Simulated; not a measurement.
# Zr3B: what a guessed cell relaxes into

Where does this trial cell of Zr3B go when cell and atoms are let free?

Method: DFT PBE, scalar-relativistic, plane waves, PAW.

### 1 The structure to begin with

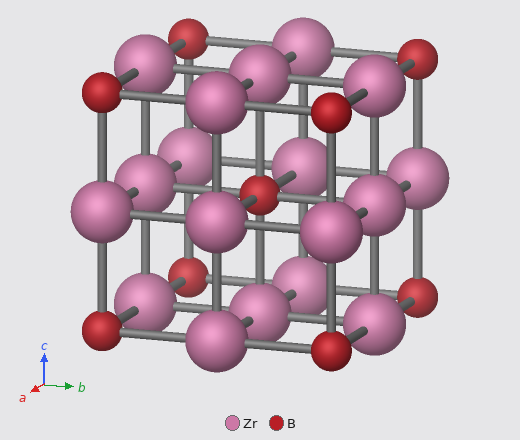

Start, viewed slightly off an axis; zirconium pink, boron red. Atoms on the faces are drawn again on the opposite ones. The cell drawn here is the conventional one.

Structure file:

```
Zr B
1.0
    -2.61480    2.61480    2.61480
     2.61480   -2.61480    2.61480
     2.61480    2.61480   -2.61480
Zr B
3 1
Direct
  0.00000 0.50000 0.50000
  0.50000 0.00000 0.50000
  0.50000 0.50000 0.00000
  0.00000 0.00000 0.00000
```

Recipe of the guess: random cell by space group and Wyckoff sites (Im-3m, No. 229). Lengths come from tabulated atomic sizes and are only a guess.

### 2 A first look at the guess

File input.yaml:

```yaml
crystal:
  lattice:
    - [-2.6148008, 2.6148008, 2.6148008]
    - [2.6148008, -2.6148008, 2.6148008]
    - [2.6148008, 2.6148008, -2.6148008]
  atoms:
    - { symbol: Zr, position: [0.0, 0.5, 0.5] }
    - { symbol: Zr, position: [0.5, 0.0, 0.5] }
    - { symbol: Zr, position: [0.5, 0.5, 0.0] }
    - { symbol: B, position: [0.0, 0.0, 0.0] }
basis:
  ecutwfc: 420
kpoints:
  mp_grid: { grid: [6, 6, 6] }
hamiltonian:
  xc: pbe
scf:
  occupations: { method: gaussian, width: 0.1 }
  lower_state_search: "off"
output:
  forces: true
  stress: true
  eigenvalues: true
```

Launch:

```
$ dft run input.yaml --threads 1 --pin off --max-ram 2560MiB --backend cpu --events-out ev --progress --plain --runs-dir out
```

Standard output, cut to the lines that bear on the results:

```text
[...]
SCF converged after 7 iterations
Free energy (F): -12703.820930 eV
[...]
E sigma→0 (E₀):  -12703.806103 eV
Entropy (-TS):   -0.029654 eV (-7.413 meV/atom)
Fermi energy:    14.612811 eV
[...]
--- Forces (eV/Å), atoms counted from 1 ---
  atom   1  Zr    -0.00000000    -0.00000000    -0.00000000
  atom   2  Zr     0.00000000     0.00000000    -0.00000000
  atom   3  Zr     0.00000000    -0.00000000    -0.00000000
  atom   4  B     -0.00000000     0.00000000     0.00000000
[...]
--- Stress (GPa, compression-positive) ---
       11.046885       0.000000      -0.000000
        0.000000      11.046885       0.000000
       -0.000000       0.000000      11.046885
  P = ⅓ Tr σ = 11.0469 GPa (110.469 kbar)
--- Band table (eV; the first three rows and the last of 16) ---
  k-point 0: bands = ["-34.0723", "-33.4216", "-33.4216", "-13.1675", "-13.1675", "-13.1675", "-11.7323", "-11.7323", "-11.7323", "-10.5352", "-10.5352", "-10.5352", "6.6425", "11.0927", "11.0927", "11.0927", "12.4245", "12.6271", "12.6271", "14.9818", "14.9818", "14.9818", "18.7628", "18.7628"]
[...]
```

It took 1.6 s on 1 thread of Intel Xeon Platinum 8488C (Sapphire Rapids), shared host; peak memory 0.37 GiB.

Read-out: pressure 11.0 GPa, largest force 0.00 eV/Å, gap on this mesh none (metal). A cheap, loose relaxation comes first.

### 3 Rough relaxation on the coarse mesh

input.yaml: that of step 2 with these lines changed.

```diff
@@ -23 +23,6 @@
   eigenvalues: true
+relax:
+  adjacent_minimum: "off"
+  f_tol: 0.04
+  max_steps: 70
+  cell: { stress_tol: 0.4 }
```

Launch:

```
$ dft run input.yaml --threads 1 --pin off --max-ram 2560MiB --backend cpu --events-out ev --progress --plain --runs-dir out
```

Standard output:

```text
Warning: RAYON_NUM_THREADS=1 ignored (pool sized by the plan → 1); use --threads N
Engine: dft, x86_64-unknown-linux-gnu
Pseudopotentials: kind: paw
Pseudopotential: Zr, paw, valence charge 12, recommended cutoff 420 eV (normal), Zr.paw
Pseudopotential: B, paw, valence charge 3, recommended cutoff 420 eV (normal), B.paw
Functional definition: PBE
  parameter kappa = 0.804
  parameter beta = 0.06672455060314922
  exchange = pbe_x(kappa = kappa, mu = beta*pi^2/3)
  correlation = pbe_c(beta = beta)
Crystal: 4 atoms, lattice volume = 71.511 Å³
Basis set: ecut = 420 eV, 1433 PW (Γ), exchange–correlation on 64×64×64 points (8 copies of the dense FFT grid, shifted against one another)
Bands: 24, of which v1, the nominal top of the filled ones, is band 20 counted from 1 (19 counted from 0)
Symmetry: 48 space group operations
Space group: Im-3m (ITA 229), of the structure as read, at distance tolerance 4.2e-5 Å
k-points: 16 of 216
Non-local potential: Zr, projectors of the file, l = 0: 3, l = 1: 2, l = 2: 2, l = 3: 2
Non-local potential: B, projectors of the file, l = 0: 2, l = 1: 2, l = 2: 1
PAW form: soft (Blöchl's): semilocal exchange-correlation on the pseudo side does not see the compensation charge
PAW one-centre angular grid: Zr, 590 points (default); XC on 64 Gauss nodes
PAW one-centre angular grid: B, 110 points (default); XC on 64 Gauss nodes
Initial density: superposition of atomic densities (neutral atoms: chi_scale 0, normalization atom), corrected by the library's trained network
Initial wavefunctions: pseudopotential atomic-orbital guess
Functional: x = pbe(κ = 0.804, μ = 0.2195149727645171), c = pbe(β = 0.06672455060314922)
SCF iter   1: F=—  HF=-12703.887797 eV  |F-HF|=—  |Δ(HF+E_count)|=         —  Δρ=1.37e-2  dr2=3.15e-1  ethr=1.77e-3  ⟨swp⟩=4.1  Hψ=1566  notcnv=0
preconditioner: auto → Kerker (q_TF=auto, 2.466 Å⁻¹)  [metal: Δε(μ)=0.067 eV  Ē_g=3.849 eV  σ=0.100 eV  W_gap=0.36  n_scr=18 (ndim 8)  ℏωp=17.0 eV  f_vac=0.000  D(μ)=4.96/eV (n_scr^D=54)]
SCF iter   2: F=—  HF=-12703.831561 eV  |F-HF|=—  |Δ(HF+E_count)|=   5.62e-2  Δρ=5.83e-3  dr2=4.50e-2  ethr=8.09e-4  ⟨swp⟩=1.9  Hψ=549  notcnv=0  defer=2
SCF iter   3: F=—  HF=-12703.821516 eV  |F-HF|=—  |Δ(HF+E_count)|=   1.00e-2  Δρ=1.80e-3  dr2=2.42e-3  ethr=1.15e-4  ⟨swp⟩=2.0  Hψ=451  notcnv=0  defer=2
SCF iter   4: F=—  HF=-12703.820978 eV  |F-HF|=—  |Δ(HF+E_count)|=   5.37e-4  Δρ=4.19e-4  dr2=2.95e-4  ethr=6.20e-6  ⟨swp⟩=2.0  Hψ=487  notcnv=0  defer=2
SCF iter   5: F=—  HF=-12703.820941 eV  |F-HF|=—  |Δ(HF+E_count)|=   3.71e-5  Δρ=1.95e-4  dr2=5.92e-5  ethr=7.56e-7  ⟨swp⟩=2.0  Hψ=505  notcnv=0  defer=2
SCF iter   6: F=—  HF=-12703.820930 eV  |F-HF|=—  |Δ(HF+E_count)|=   1.08e-5  Δρ=3.67e-5  dr2=1.57e-6  ethr=1.52e-7  ⟨swp⟩=1.9  Hψ=454  notcnv=0  defer=4
SCF iter   7: F=-12703.820930 eV  HF=-12703.820930 eV  |F-HF|=6.57e-9  |Δ(HF+E_count)|=   2.96e-7  Δρ=3.75e-6  dr2=1.33e-8  ethr=2.56e-10  ⟨swp⟩=4.1  Hψ=1573  notcnv=0
SCF 1 converged in 7 iterations: F = -12703.820930 eV  dr2 = 1.33e-8
relax step   1: F+E_penalty+E_count = -12703.82093006 eV  Δ(F+E_penalty+E_count) = +0.000e0 eV  max|allowed force component| = 1.168e-29 eV/Å  Δτ_max = 0.0000 Å  P = +11.047 GPa  Ω = 71.511 Å³  (7 SCF iters, dr2 threshold 1.00e-7 eV, accepted)
Crystal: 4 atoms, lattice volume = 82.488 Å³
Basis set: ecut = 420 eV, 1553 PW (Γ), exchange–correlation on 64×64×64 points (8 copies of the dense FFT grid, shifted against one another)
Initial density: handed on by an earlier stage of this run
Initial wavefunctions: those handed on with the density
iter 1 solved again at ethr=4.68e-5 eV; its pass at ethr=3.10e-3 eV (dr2=1.83e-2 eV) is discarded
SCF iter   1: F=—  HF=-12704.062563 eV  |F-HF|=—  |Δ(HF+E_count)|=         —  Δρ=5.00e-3  dr2=1.88e-2  ethr=4.68e-5  ⟨swp⟩=1.4  Hψ=2137  notcnv=0
preconditioner: auto → Resta (q_TF=auto, 2.408 Å⁻¹)  ε∞=21.6  [insulator: Δε(μ)=0.111 eV  Ē_g=3.488 eV  σ=0.100 eV  W_gap=0.54  n_scr=18 (ndim 8)  ℏωp=15.8 eV  f_vac=0.000  D(μ)=3.68/eV (n_scr^D=42)  ε∞_Penn≈21.6]
SCF iter   2: F=—  HF=-12704.059880 eV  |F-HF|=—  |Δ(HF+E_count)|=   2.68e-3  Δρ=2.93e-3  dr2=6.92e-3  ethr=4.68e-5  ⟨swp⟩=1.0  Hψ=384  notcnv=0
SCF iter   3: F=—  HF=-12704.058397 eV  |F-HF|=—  |Δ(HF+E_count)|=   1.48e-3  Δρ=4.22e-4  dr2=1.91e-4  ethr=1.77e-5  ⟨swp⟩=2.4  Hψ=688  notcnv=0
SCF iter   4: F=—  HF=-12704.058382 eV  |F-HF|=—  |Δ(HF+E_count)|=   1.52e-5  Δρ=1.22e-4  dr2=2.21e-5  ethr=4.89e-7  ⟨swp⟩=2.2  Hψ=534  notcnv=0
SCF iter   5: F=—  HF=-12704.058380 eV  |F-HF|=—  |Δ(HF+E_count)|=   1.60e-6  Δρ=3.49e-5  dr2=6.58e-7  ethr=5.66e-8  ⟨swp⟩=2.0  Hψ=492  notcnv=0
SCF iter   6: F=-12704.058381 eV  HF=-12704.058381 eV  |F-HF|=1.17e-8  |Δ(HF+E_count)|=   3.72e-7  Δρ=7.81e-6  dr2=3.74e-8  ethr=1.03e-9  ⟨swp⟩=4.6  Hψ=1342  notcnv=0
SCF 2 converged in 6 iterations: F = -12704.058381 eV  dr2 = 3.74e-8
relax step   2: F+E_penalty+E_count = -12704.05838071 eV  Δ(F+E_penalty+E_count) = -2.375e-1 eV  max|allowed force component| = 6.196e-29 eV/Å  Δτ_max = 0.0000 Å  P = -2.762 GPa  Ω = 82.488 Å³  energy of the carried Pulay correction = -3.418e-3 eV  (6 SCF iters, dr2 threshold 4.00e-7 eV, accepted)
Crystal: 4 atoms, lattice volume = 80.032 Å³
iter 1 solved again at ethr=3.89e-6 eV; its pass at ethr=3.10e-3 eV (dr2=1.52e-3 eV) is discarded
SCF iter   1: F=—  HF=-12704.083281 eV  |F-HF|=—  |Δ(HF+E_count)|=         —  Δρ=1.15e-3  dr2=1.60e-3  ethr=3.89e-6  ⟨swp⟩=1.2  Hψ=2069  notcnv=0
preconditioner: auto → Resta (q_TF=auto, 2.420 Å⁻¹)  ε∞=21.3  [insulator: Δε(μ)=0.111 eV  Ē_g=3.564 eV  σ=0.100 eV  W_gap=0.55  n_scr=18 (ndim 8)  ℏωp=16.1 eV  f_vac=0.000  D(μ)=3.96/eV (n_scr^D=42)  ε∞_Penn≈21.3]
SCF iter   2: F=—  HF=-12704.083027 eV  |F-HF|=—  |Δ(HF+E_count)|=   2.54e-4  Δρ=6.74e-4  dr2=4.34e-4  ethr=3.89e-6  ⟨swp⟩=1.2  Hψ=389  notcnv=0
SCF iter   3: F=—  HF=-12704.082925 eV  |F-HF|=—  |Δ(HF+E_count)|=   1.02e-4  Δρ=1.38e-4  dr2=2.56e-5  ethr=1.11e-6  ⟨swp⟩=2.1  Hψ=490  notcnv=0
SCF iter   4: F=—  HF=-12704.082919 eV  |F-HF|=—  |Δ(HF+E_count)|=   6.08e-6  Δρ=3.77e-5  dr2=1.00e-6  ethr=6.56e-8  ⟨swp⟩=2.1  Hψ=478  notcnv=0
SCF iter   5: F=-12704.082919 eV  HF=-12704.082919 eV  |F-HF|=1.00e-8  |Δ(HF+E_count)|=   2.36e-7  Δρ=6.50e-6  dr2=2.28e-8  ethr=1.03e-9  ⟨swp⟩=5.2  Hψ=1702  notcnv=0
SCF 3 converged in 5 iterations: F = -12704.082919 eV  dr2 = 2.28e-8
relax step   3: F+E_penalty+E_count = -12704.08291940 eV  Δ(F+E_penalty+E_count) = -2.454e-2 eV  max|allowed force component| = 1.652e-29 eV/Å  Δτ_max = 0.0000 Å  P = -0.290 GPa  Ω = 80.032 Å³  energy of the carried Pulay correction = -2.696e-3 eV  (5 SCF iters, dr2 threshold 4.00e-7 eV, accepted)
Initial wavefunctions: pseudopotential atomic-orbital guess (no wavefunctions were taken with the density)
iter 1 solved again at ethr=1.58e-8 eV; its pass at ethr=3.10e-3 eV (dr2=6.16e-6 eV) is discarded
SCF iter   1: F=—  HF=-12704.086530 eV  |F-HF|=—  |Δ(HF+E_count)|=         —  Δρ=1.72e-4  dr2=3.30e-6  ethr=1.58e-8  ⟨swp⟩=3.3  Hψ=2639  notcnv=0
preconditioner: auto → Resta (q_TF=auto, 2.420 Å⁻¹)  ε∞=21.3  [insulator: Δε(μ)=0.111 eV  Ē_g=3.566 eV  σ=0.100 eV  W_gap=0.54  n_scr=18 (ndim 8)  ℏωp=16.1 eV  f_vac=0.000  D(μ)=4.02/eV (n_scr^D=42)  ε∞_Penn≈21.3]
SCF iter   2: F=—  HF=-12704.086547 eV  |F-HF|=—  |Δ(HF+E_count)|=   1.69e-5  Δρ=9.11e-5  dr2=6.86e-7  ethr=8.47e-9  ⟨swp⟩=2.1  Hψ=492  notcnv=0
SCF iter   3: F=—  HF=-12704.086554 eV  |F-HF|=—  |Δ(HF+E_count)|=   7.21e-6  Δρ=1.51e-5  dr2=2.09e-8  ethr=1.76e-9  ⟨swp⟩=2.7  Hψ=670  notcnv=0
SCF iter   4: F=-12704.086554 eV  HF=-12704.086554 eV  |F-HF|=5.75e-10  |Δ(HF+E_count)|=   1.79e-7  Δρ=1.25e-6  dr2=5.08e-10  ethr=6.56e-12  ⟨swp⟩=5.6  Hψ=1542  notcnv=0
SCF 4 converged in 4 iterations: F = -12704.086554 eV  dr2 = 5.08e-10
relax step   4: F+E_penalty+E_count = -12704.08655422 eV  Δ(F+E_penalty+E_count) = -3.635e-3 eV  max|allowed force component| = 1.387e-29 eV/Å  Δτ_max = 0.0000 Å  P = -0.258 GPa  Ω = 80.032 Å³  stress off target by 2.58e-1 GPa  SCF on the basis re-selected at this cell (its energy is not comparable with the rows above)  (4 SCF iters)
basis re-selected at this cell: Δ(F+E_penalty+E_count) = -3.635e-3 eV, ΔP = +0.033 GPa vs the last step (what re-selecting the basis moved, of the pressure what is left beyond the Pulay correction that the steps carried, after the strain that the cell walked since its last selection, with what the two solves' SCF thresholds leave and, on support functions, any second-order correction that the steps lacked; it is no measure of the basis error at this ecutwfc). This SCF's stress stands 2.58e-1 GPa from its target on what of the cell is left free (relax.cell.stress_tol is 4.00e-1 GPa) and its largest allowed force component is 1.39e-29 eV/Å (relax.f_tol is 4.00e-2 eV/Å): within both
SCF converged after 4 iterations
Free energy (F): -12704.086554 eV
Harris-Foulkes:  -12704.086554 eV  (|F-HF|=5.75e-10)
Internal energy: -12704.066481 eV  (E = F + TS)
E sigma→0 (E₀):  -12704.076518 eV
Entropy (-TS):   -0.020073 eV (-5.018 meV/atom)
Fermi energy:    12.759348 eV
--- Per-component energies (eV) ---
  E_band       = -304.865966
  E_kinetic    = 1045.440067
  E_local      = -2148.398005  (includes V_loc(G=0)·N_el)
  E_nonlocal   = 259.776337
  E_hartree    = 696.599095
  E_xc         = -515.017349
  E_vxc        = -608.471756  (∫ρ·V_xc dr)
  E_paw        = -8942.666350  (= ΣΔE_a)
  E_vpaw       = -246.410747  (= ΣTr[D̂ρ^β])
  E_aug_tail   = 0.000074  (compensation charges beyond the density's cutoff)
  E_ewald      = -3099.800349
  E_smearing   = -0.020073  (= −TS)
  E_closure    = -0.000000  (closes the sum)
  Σ components = -12704.086554   (vs F -12704.086554, Δ=0.00e0)
--- Forces (eV/Å), atoms counted from 1 ---
  atom   1  Zr    -0.00000000    -0.00000000    -0.00000000
  atom   2  Zr     0.00000000     0.00000000    -0.00000000
  atom   3  Zr     0.00000000     0.00000000     0.00000000
  atom   4  B     -0.00000000     0.00000000    -0.00000000
  max |Σ_I F_I| component: 4.71e-29 eV/Å
--- Stress (GPa, compression-positive) ---
       -0.257588       0.000000      -0.000000
       -0.000000      -0.257588       0.000000
       -0.000000      -0.000000      -0.257588
  P = ⅓ Tr σ = -0.2576 GPa (-2.576 kbar)
--- Band table (eV; the first three rows and the last of 16) ---
  k-point 0: bands = ["-35.9062", "-35.4618", "-35.4618", "-14.7528", "-14.7528", "-14.7528", "-13.6930", "-13.6930", "-13.6930", "-12.7667", "-12.7667", "-12.7667", "5.2400", "9.8533", "9.8533", "9.8533", "10.5236", "11.0712", "11.0712", "13.1445", "13.1445", "13.1445", "16.4756", "16.4756"]
  k-point 1: bands = ["-35.8801", "-35.4887", "-35.4633", "-14.7561", "-14.6384", "-14.6315", "-13.7123", "-13.6903", "-13.6832", "-12.9166", "-12.9076", "-12.7709", "5.5141", "9.8906", "9.9302", "10.1779", "10.6772", "11.2321", "11.3850", "12.4704", "13.0744", "13.3074", "15.9875", "16.1562"]
  k-point 2: bands = ["-35.8122", "-35.5583", "-35.4662", "-14.7629", "-14.3201", "-14.2968", "-13.7534", "-13.6848", "-13.6708", "-13.3020", "-13.2739", "-12.7792", "6.1809", "9.5530", "9.9605", "11.1185", "11.1251", "11.2559", "12.0357", "12.6883", "13.3617", "13.8097", "14.3394", "15.3304"]
  k-point 15: bands = ["-35.7499", "-35.7499", "-35.3283", "-14.8226", "-14.8226", "-14.8226", "-13.6331", "-13.6331", "-13.6331", "-12.7785", "-12.7785", "-12.7785", "6.1565", "10.9652", "10.9652", "11.3429", "11.5582", "11.5582", "11.5582", "11.5649", "11.5649", "11.5649", "15.7651", "15.7651"]
--- Relaxed structure (3 steps of the walk, 3 accepted, 1 SCFs on fresh bases) ---
  F+E_penalty+E_count = -12704.08655422 eV   max|allowed force component| = 1.387e-29 eV/Å   (the final SCF, on the basis selected at the relaxed cell)
  cell:  # Å, volume = 80.0318 Å³
    - [-2.7147775367085036, 2.7147775367085036, 2.7147775367085036]
    - [2.7147775367085036, -2.7147775367085036, 2.7147775367085036]
    - [2.7147775367085036, 2.7147775367085036, -2.7147775367085036]
  atoms:
    - { symbol: Zr, position: [-2.3704907910628487e-34, 0.5, 0.5] }
    - { symbol: Zr, position: [0.5, -1.3192710996497422e-35, 0.5] }
    - { symbol: Zr, position: [0.5, 0.5, -9.009138155451278e-35] }
    - { symbol: B, position: [4.555481278315143e-37, 2.8291936342171613e-36, 2.805217416846669e-36] }
```

It took 5.9 s on 1 thread of Intel Xeon Platinum 8488C (Sapphire Rapids), shared host; peak memory 0.39 GiB.

Relaxation path:

| step | energy from step 1 (eV/cell) | largest force component (eV/Å) | pressure (GPa) | volume (Å³) |
| --- | --- | --- | --- | --- |
| 1 | 0.0000 | 0.0000 | 11.05 | 71.51 |
| 2 | -0.2375 | 0.0000 | -2.76 | 82.49 |
| 3 | -0.2620 | 0.0000 | -0.29 | 80.03 |
| 4 | -0.2656 | 0.0000 | -0.26 | 80.03 |

Step 1 is the start. Step 4 repeats the geometry before it on a plane-wave basis chosen anew for that cell, so its energy need not be comparable with the rows above.

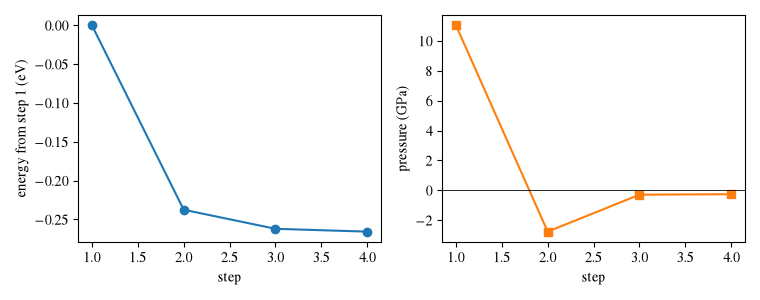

Energy and pressure along the relaxation.

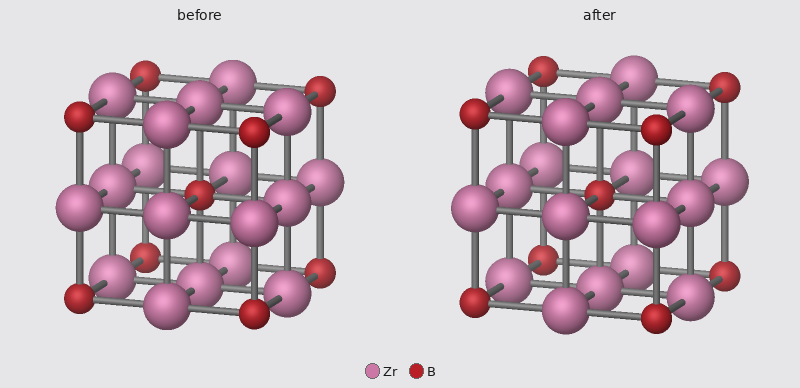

The structure before (left) and after (right) the relaxation, drawn at the same scale.

Lengths and angles in the start's conventional setting:

|  | before | after | change |
| --- | --- | --- | --- |
| a (Å) | 5.230 | 5.430 | +3.8 % |
| b (Å) | 5.230 | 5.430 | +3.8 % |
| c (Å) | 5.230 | 5.430 | +3.8 % |
| volume (Å³/atom) | 17.88 | 20.01 | +11.9 % |
| shortest distance (Å) | 2.615 | 2.715 | +3.8 % |
| space group (0.01 Å) | Im-3m | Im-3m | same |

Forces and stress were held to the start's 48 operations: a distortion of lower symmetry was not tested.

### 4 Spin check on a coarse mesh

File input.yaml:

```yaml
crystal:
  lattice:
    - [-2.7147775367, 2.7147775367, 2.7147775367]
    - [2.7147775367, -2.7147775367, 2.7147775367]
    - [2.7147775367, 2.7147775367, -2.7147775367]
  atoms:
    - { symbol: Zr, position: [0.0, 0.5, 0.5], spin: 1.0 }
    - { symbol: Zr, position: [0.5, 0.0, 0.5], spin: 1.0 }
    - { symbol: Zr, position: [0.5, 0.5, 0.0], spin: 1.0 }
    - { symbol: B, position: [0.0, 0.0, 0.0] }
basis:
  ecutwfc: 420
kpoints:
  mp_grid: { grid: [4, 4, 4] }
hamiltonian:
  xc: pbe
scf:
  occupations: { method: gaussian, width: 0.1 }
  lower_state_search: "off"
output:
  forces: true
  stress: true
  eigenvalues: true
  populations: true
magnetization:
  spin_polarized: true
```

Launch:

```
$ dft run input.yaml --threads 1 --pin off --max-ram 2560MiB --backend cpu --events-out ev --progress --plain --runs-dir out
```

Standard output, cut to the lines that bear on the results:

```text
[...]
SCF converged after 14 iterations
Magnetization: -0.0000 μB (19.5000 up, 19.5000 down)
Absolute magnetization: 0.0000 μB (∫|ρ↑−ρ↓|, with the PAW one-centre terms)
Spin contamination: 0.0000 ħ² per cell (⟨S²⟩ above its minimum at these occupations)
Per-site moments (μB) at R_I (Å): [(-1.442000598684822e-7, 1.11984573388875), (-1.4420005979501621e-7, 1.11984573388875), (-1.4420005986789636e-7, 1.11984573388875), (-2.208317279013429e-7, 1.11984573388875)]
Free energy (F): -12704.416707 eV
[...]
E sigma→0 (E₀):  -12704.414729 eV
Entropy (-TS):   -0.003956 eV (-0.989 meV/atom)
Fermi energy:    12.678008 eV
[...]
--- Forces (eV/Å), atoms counted from 1 ---
  atom   1  Zr     0.00000000    -0.00000000    -0.00000000
  atom   2  Zr     0.00000000     0.00000000     0.00000000
  atom   3  Zr     0.00000000    -0.00000000     0.00000000
  atom   4  B     -0.00000000     0.00000000     0.00000000
[...]
--- Stress (GPa, compression-positive) ---
       -2.125180       0.000000       0.000000
       -0.000000      -2.125180      -0.000000
        0.000000      -0.000000      -2.125180
  P = ⅓ Tr σ = -2.1252 GPa (-21.252 kbar)
--- Band table (eV; the first three rows and the last of 16) ---
  k-point 0 ↑: bands = ["-35.9194", "-35.4751", "-35.4751", "-14.7642", "-14.7642", "-14.7642", "-13.7052", "-13.7052", "-13.7052", "-12.7790", "-12.7790", "-12.7790", "5.2347", "9.8506", "9.8506", "9.8506", "10.5185", "11.0628", "11.0628", "13.1354", "13.1354", "13.1354", "16.4708", [...]
--- Löwdin populations: 4 sites ---
  site symbol       q [e]    m [muB]
     0     Zr     11.7287    -0.0000
     1     Zr     11.7287    -0.0000
     2     Zr     11.7287    -0.0000
     3      B      3.6958    -0.0000
  spilling = 0.003025 (of n_electrons = 39.000000)
```

Run time: 3.3 s. Hardware: 1 thread of Intel Xeon Platinum 8488C (Sapphire Rapids), shared host; peak memory 0.37 GiB.

Site by site:

| atom | Löwdin electrons |
| --- | --- |
| Zr1 | 11.73 |
| Zr2 | 11.73 |
| Zr3 | 11.73 |
| B4 | 3.70 |

The same cell is solved with trial moments on Zr. The largest site moment that stays is 0.00 μB and the cell's total 0.00 μB. The workflow keeps spin only above 0.25 μB on a site, so the next run goes without spin.

(Part 1 of 2 ends here.)
